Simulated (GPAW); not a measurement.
# Polarising puckered GeSe monolayer with a field along the normal

The dipole of the cell at several fields, atoms fixed. What does the strongest field give, and what length does the slope stand for?

**Method.** GPAW 26.7.0, plane waves (400 eV), PAW setups, PBE, 7×7 mesh, a dipole layer in the vacuum; geometry relaxed without an applied field with GPAW. The cell's area is 16.92 Å², and e/ε0 = 180.95 V Å.

The runs, one held back:

| field (V/Å) | dipole (e Å) |
| --- | --- |
| −0.2 | −0.0952 |
| −0.1 | −0.0476 |
| −0.05 | −0.0238 |
| 0.05 | 0.0238 |
| 0.1 | 0.0476 |
| 0.2 | 0.0951 |
| 0.3 | ? |

To predict: What is the dipole at 0.3 V/Å?

**Working.** A line through the 6 points has the slope α = 0.476 e Å per V/Å and the intercept p₀ = −0.0000 e Å (r.m.s. residual 2.7e−05). At 0.3 V/Å it gives p = −0.0000 + 0.476 × 0.3 = 0.1427 e Å; the run gives 0.1428 e Å, so the response stays linear to 0.0 % of the induced part. Dividing by ε0 and the area: α/(ε0 A) = 0.476 × 180.95 / 16.92 = 5.09 Å, against 2.61 Å between the outer nuclei. For a gapped layer this length is t(1 − 1/ε), so it fixes ε only once a thickness t is chosen.

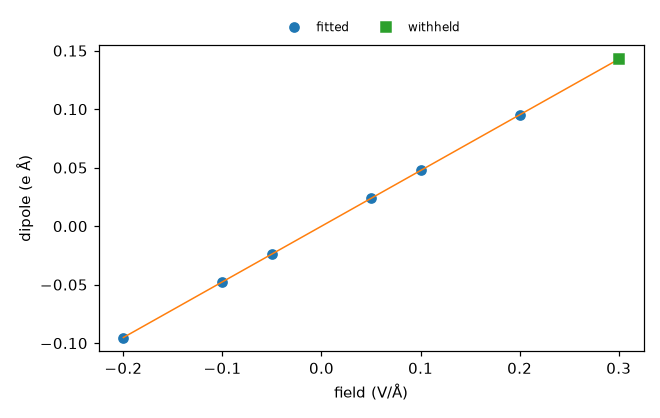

The line and the withheld run.

Caveats: This is the electronic response alone; ions that move would add to it in polar layers. No run was spin-polarised, so magnetic states weren't tested.

Wall times in the study that this comes from, which may hold more runs than are used here (GPAW, PBE, GeSe, 4 atoms, k-mesh 7×7), all on 1 thread of Arm Neoverse V1, shared host:

| run | cutoff | runs | wall time |
| --- | --- | --- | --- |
| relaxation | 600 eV | 1 | 17 min |
| whole script | 400 eV | 8 | 25 to 38 s each |
